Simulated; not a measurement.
# Phonon branches of Li₃As

Li₃As, cubic, space group Pm3̄m (No. 221), with a = 4.876 Å. Frequencies computed with PBEsol by linear response on a 2 × 2 × 2 mesh of wavevectors (a plane-wave cutoff of 420 eV and 8 × 8 × 8 k-points), at the computed lattice constants. The density of states is smoothed a little.

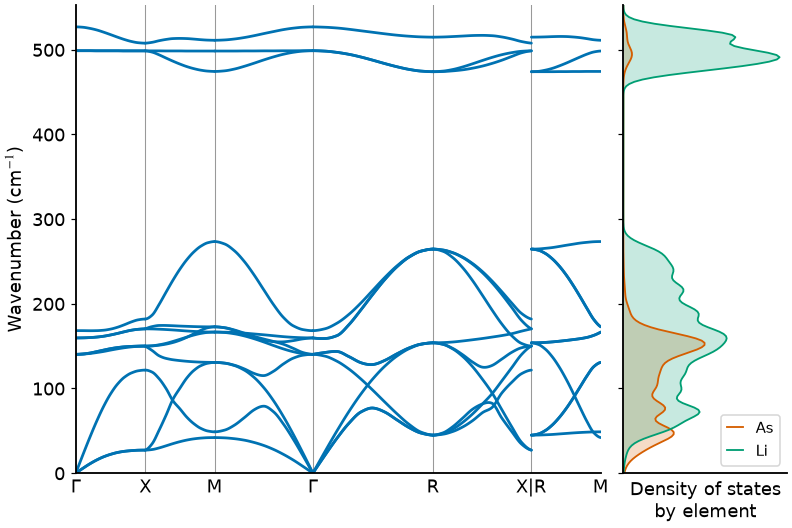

**Which of the acoustic branches coincide along a line from Γ?** Along Γ–X, for example, the two lowest branches coincide: they are the transverse acoustic pair, which reaches 27.2 cm⁻¹ at X.

**What is the widest gap in the spectrum on these lines?** It runs from 274 to 474 cm⁻¹, with nine branches below it.

**How many atoms does the primitive cell hold, judging by the number of branches?** Four: there are 12 branches, three for each atom.

**What do the slopes of the acoustic branches at Γ tell?** The slopes of the acoustic branches next to Γ give speeds of sound towards X of 1.6 km/s for the two transverse waves and 6.2 km/s for the longitudinal one.

Li takes the larger part on both sides of the gap: about 70 % under it and about 95 % over it. The LO–TO splitting is included. It puts the highest mode at Γ, approached from X, at 527 cm⁻¹; without it all modes there would lie at 499 cm⁻¹ or below.

This is a hypothetical crystal: its structure was drawn up for calculations, not measured.

Cost of the run (DFPT phonons, PBEsol, Li3As, 4 atoms, k-mesh 8×8×8, cutoff 420 eV, q-mesh 2×2×2): 65 s of wall time on 4 threads of Intel Xeon Platinum 8488C (Sapphire Rapids), shared host.
